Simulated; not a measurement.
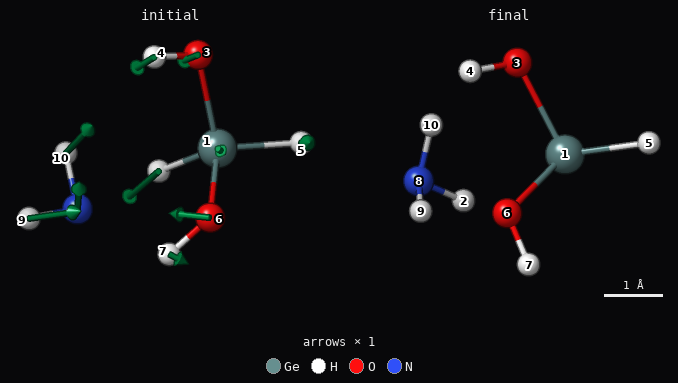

The structure of GeNH₆O₂ (multiplicity 2) before (left) and after (right) a relaxation, at one scale. The green arrows give the displacements, at their true length.

A ball-and-stick model, seen from a free direction.

The run was meant to prepare an end point of a later path (reaction) calculation, from a guessed geometry; whether the relaxed structure still is that end point isn't judged here.

These are results of UKS PBE/def2-SVP, not measurements. Settings: collinear spin; force threshold 0.03 eV/Å; at most 50 steps.

### Summarise the run.

The largest move after the best rigid fit is that of H2, 1.69 Å. Largest moves by element: H 1.69 Å, O 0.86 Å, N 0.85 Å, Ge 0.30 Å. Near-neighbour distances that change, for instance: Ge1–H2 1.555 → 3.062 Å, H2–N8 2.256 → 1.028 Å, Ge1–H5 1.543 → 1.602 Å, Ge1–O6 1.803 → 1.827 Å. New bonds form, among them: H2–N8 (2.26 → 1.03 Å). Bonds break, among them: Ge1–H2 (1.56 → 3.06 Å). Bond angles that change, for instance: O3–Ge1–O6 108.2° → 99.8°, H9–N8–H10 100.0° → 106.1°, Ge1–O3–H4 110.4° → 108.1°. Among other motions, groups turn about Ge1–O6 by about 70°, Ge1–O3 by about 35°. The energy falls by 1.489 eV in 29 accepted moves (32 points after the start). Largest force component: 0.31 eV/Å at the start, 0.015 eV/Å at the end. The line search rejected the trial steps at points 14, 25, 30 of the run, counted from 0.

Limits of the set-up: the start holds two separate molecules, 2.3 Å apart at their closest, whose relative position is a soft coordinate and is computed without a dispersion correction.

Time and hardware: the PBE/def2-SVP relaxation behind this (10 atoms in its input) took 55 s of wall time on 4 threads of Arm Neoverse V1, with a peak memory of 0.17 GiB. The command was `dft run input.yaml --threads 4 --pin off --max-ram 5120MiB --backend cpu --events-out ev --progress --plain --runs-dir out`. The host was shared with other jobs. The program was a development build.
